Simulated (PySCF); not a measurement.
# One shape, several levels: CH5GaO2 (SMILES [CH3][Ga]([OH])[OH])

Aim: a comparison of 6 runs (HF/STO-3G, HF/3-21G, HF/def2-SVP, B3LYP/6-31G*, PBE0/def2-SVP, r2SCAN/def2-SVP) of CH5GaO2. 

The calculation is run with PySCF 2.14.0.

## 1. The molecule

The species is CH5GaO2 (9 atoms), meant as a singlet with charge 0. SMILES: `[CH3][Ga]([OH])[OH]`. Geometry: relaxed at PBE0-D4/def2-TZVP. This is one conformer, not always the lowest.

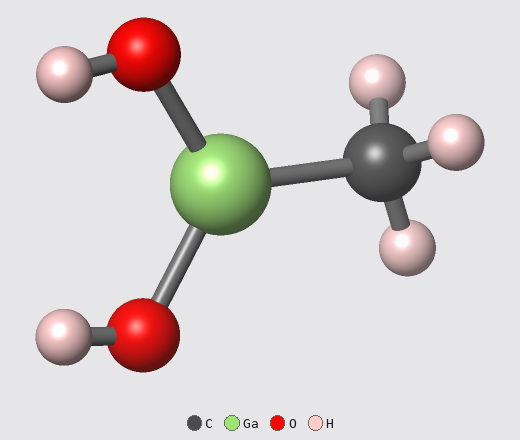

Viewed from a chosen angle; carbon dark grey, gallium green, oxygen red, hydrogen pink.

## 2. Energy and gradient at HF/STO-3G (run 1)

File start.xyz:

```xyz
9

C      0.139500     0.740600    -1.385600
Ga    -0.022300    -0.180400     0.314900
O      0.237900    -1.947500     0.443200
O     -0.435700     0.706800     1.814800
H      0.259800     0.024500    -2.197900
H      1.005300     1.404900    -1.368100
H     -0.746600     1.349900    -1.568800
H      0.141200    -2.314500     1.323600
H     -0.490700     0.169600     2.607000
```

File job.py:

```python
from pyscf import gto

system = gto.Mole()
system.atom = 'start.xyz'
system.charge = 0
system.max_memory = 1860
system.basis = 'sto-3g'
system.verbose = 3
system.build()

hf = system.RHF()
hf.conv_tol = 1e-10
hf.kernel()
if not hf.converged:
    hf = hf.newton().run(hf.mo_coeff, hf.mo_occ)

etot = hf.e_tot
print('Final energy', etot)
grad = hf.nuc_grad_method().kernel()
dip = hf.dip_moment()
pop, q = hf.mulliken_pop()
```

On the command line:

```console
$ OMP_NUM_THREADS=1 python job.py
```

What it wrote:

```text
converged SCF energy = -2088.90714675815
Final energy -2088.9071467581516
--------------- RHF gradients ---------------
         x                y                z
0 C     0.0033623959     0.0194425679    -0.0390564476
1 Ga     0.0033111450     0.0198801017    -0.0371020447
2 O     0.0062539608    -0.0822204077     0.0389342737
3 O    -0.0179897810     0.0132994061     0.0880689773
4 H     0.0009240474    -0.0088506199    -0.0024411949
5 H     0.0069070772     0.0046756456     0.0036961197
6 H    -0.0077403481     0.0042291896     0.0025807852
7 H     0.0046704594     0.0061033661    -0.0318395003
8 H     0.0003010434     0.0234407505    -0.0228409684
----------------------------------------------
Dipole moment(X, Y, Z, Debye): -0.09031, -0.56631,  1.07614
 ** Mulliken pop  **
pop of  0 C 1s            1.99208
pop of  0 C 2s            1.22111
pop of  0 C 2px           1.00136
pop of  0 C 2py           1.03000
pop of  0 C 2pz           1.09639
pop of  1 Ga 1s           1.99999
pop of  1 Ga 2s           1.99924
pop of  1 Ga 3s           1.99847
pop of  1 Ga 4s           1.03260
pop of  1 Ga 2px          1.99959
pop of  1 Ga 2py          1.99962
pop of  1 Ga 2pz          1.99963
pop of  1 Ga 3px          1.97888
pop of  1 Ga 3py          1.98302
pop of  1 Ga 3pz          1.98389
pop of  1 Ga 4px          0.34955
pop of  1 Ga 4py          0.54040
pop of  1 Ga 4pz          0.63839
pop of  1 Ga 3dxy         1.98926
pop of  1 Ga 3dyz         1.94717
pop of  1 Ga 3dz^2        1.92065
pop of  1 Ga 3dxz         1.98216
pop of  1 Ga 3dx2-y2      1.90093
pop of  2 O 1s            1.99776
pop of  2 O 2s            1.83347
pop of  2 O 2px           1.83989
pop of  2 O 2py           1.44000
pop of  2 O 2pz           1.33451
pop of  3 O 1s            1.99776
pop of  3 O 2s            1.83351
pop of  3 O 2px           1.83339
pop of  3 O 2py           1.58735
pop of  3 O 2pz           1.19354
pop of  4 H 1s            0.94485
pop of  5 H 1s            0.94626
pop of  6 H 1s            0.94577
pop of  7 H 1s            0.84379
pop of  8 H 1s            0.84377
 ** Mulliken atomic charges  **
charge of    0C =     -0.34094
charge of    1Ga =      0.75657
charge of    2O =     -0.44564
charge of    3O =     -0.44556
charge of    4H =      0.05515
charge of    5H =      0.05374
charge of    6H =      0.05423
charge of    7H =      0.15621
charge of    8H =      0.15623
```

Wall time 4.5 s (1 thread of Intel Xeon at 2.70GHz, shared host); peak memory 0.12 GiB.

## 3. Energy and forces at HF/3-21G (run 2)

File job.py:

```python
# [CH3][Ga]([OH])[OH]
import pyscf.grad
from pyscf import gto, scf

molecule = gto.M(
    atom='''
C      0.263617     1.399531    -2.618405
Ga    -0.042141    -0.340907     0.595075
O      0.449566    -3.680242     0.837527
O     -0.823354     1.335658     3.429475
H      0.490951     0.046298    -4.153429
H      1.899742     2.654876    -2.585334
H     -1.410870     2.550941    -2.964602
H      0.266829    -4.373771     2.501241
H     -0.927289     0.320498     4.926516
''',
    max_memory=1860,
    basis='3-21g',
    unit='bohr',
    charge=0,
    verbose=4,
)

mf = scf.RHF(molecule)
mf.conv_tol = 1e-10
mf.kernel()
if not mf.converged:
    mf = mf.newton().run(mf.mo_coeff, mf.mo_occ)

e_final = mf.e_tot
print('E = %.10f Eh' % e_final)
grad = mf.Gradients().kernel()
dip = mf.dip_moment()
pop, q = mf.mulliken_pop()
```

On the command line:

```console
$ OMP_NUM_THREADS=1 python job.py
```

What it wrote:

```text
PySCF version 2.14.0

[... 63 lines left out ...]
converged SCF energy = -2103.39404404533
[... 12 lines left out ...]
Dipole moment(X, Y, Z, Debye): -0.10393, -0.66497,  1.27463
[... 69 lines left out ...]
charge of    8H =      0.37621
```

It took 4.8 s on 1 thread of Intel Xeon at 2.70GHz, shared host; peak memory 0.13 GiB.

Runs 3 to 5 aren't shown in full; the table further down has their settings and results.

## 4. Energy and gradient at r2SCAN/def2-SVP (run 6)

File run.py:

```python
import pyscf.grad
from pyscf import gto, dft

mol = gto.M(
    atom='''
C      0.139500     0.740600    -1.385600
Ga    -0.022300    -0.180400     0.314900
O      0.237900    -1.947500     0.443200
O     -0.435700     0.706800     1.814800
H      0.259800     0.024500    -2.197900
H      1.005300     1.404900    -1.368100
H     -0.746600     1.349900    -1.568800
H      0.141200    -2.314500     1.323600
H     -0.490700     0.169600     2.607000
''',
    charge=0,
    verbose=4,
    max_memory=1860,
    spin=0,
    basis='def2-svp',
)

mf = dft.RKS(mol, xc='r2scan')
mf.grids.level = 5
mf.conv_tol = 1e-10
mf.kernel()
if not mf.converged:
    mf = mf.newton().run(mf.mo_coeff, mf.mo_occ)

etot = mf.e_tot
print('E(%s) = %.9f' % ('R2SCAN', etot))
grad = mf.Gradients().kernel()
mf.analyze()
```

On the command line:

```console
$ OMP_NUM_THREADS=1 python run.py
```

What it wrote:

```text
PySCF version 2.14.0

[... 99 lines left out ...]
Total Energy =                       -2115.978501466865509
[... 14 lines left out ...]
MO #8   energy= -10.0427757126033  occ= 2
[... 12 lines left out ...]
MO #21  energy= -0.453722414354046 occ= 2
[... 12 lines left out ...]
MO #34  energy= 0.114463434070179  occ= 0
[... 12 lines left out ...]
MO #47  energy= 0.559645860427259  occ= 0
[... 12 lines left out ...]
MO #60  energy= 1.04426727242598   occ= 0
[... 12 lines left out ...]
MO #73  energy= 1.79527749245549   occ= 0
[... 12 lines left out ...]
MO #86  energy= 2.48577082362756   occ= 0
[... 12 lines left out ...]
MO #99  energy= 3.81763835241004   occ= 0
[... 111 lines left out ...]
Dipole moment(X, Y, Z, Debye): -0.05544, -0.38950,  0.76614
```

Run time: 61 s. Hardware: 1 thread of Intel Xeon at 2.70GHz, shared host; peak memory 0.98 GiB.

## 5. All runs side by side

```csv
run,level,integration grid,energy (Eh),dipole moment (D),HOMO energy (eV),LUMO energy (eV),wall time
1,HF/STO-3G,–,-2088.907147,1.22,-7.22,6.42,4.5 s
2,HF/3-21G,–,-2103.394044,1.44,-11.76,2.99,4.8 s
3,HF/def2-SVP,–,-2113.420632,0.91,-12.03,2.99,12 s
4,B3LYP/6-31G* (spherical functions),5,-2116.232291,0.79,-7.87,-0.46,46 s
5,PBE0/def2-SVP,5,-2115.622995,0.86,-8.25,0.04,44 s
6,r2SCAN/def2-SVP,5,-2115.978501,0.86,-6.92,-0.40,61 s
```

## 6. What came out

| quantity | value |
| --- | --- |
| run 6: total energy | -2115.97850 Eh |
| run 6: dipole moment | 0.86 D |
| run 6: HOMO energy | -6.92 eV |
| run 6: LUMO energy | -0.40 eV |
| run 6: HOMO–LUMO gap | 6.52 eV |
| run 6: largest force on an atom | 0.369 eV/Å |

What this shows: The dipole moment (its size) runs from 0.79 D (B3LYP/6-31G*) to 1.44 D (HF/3-21G). The two ends differ in method and basis. The HOMO–LUMO gap runs from 6.52 eV (r2SCAN/def2-SVP) to 15.02 eV (HF/def2-SVP). Exact exchange widens orbital gaps. Totals of different functionals can't be ranked against each other. In run 1 the basis is minimal, so the values are rough. All runs together took 2.9 min, the longest 61 s.
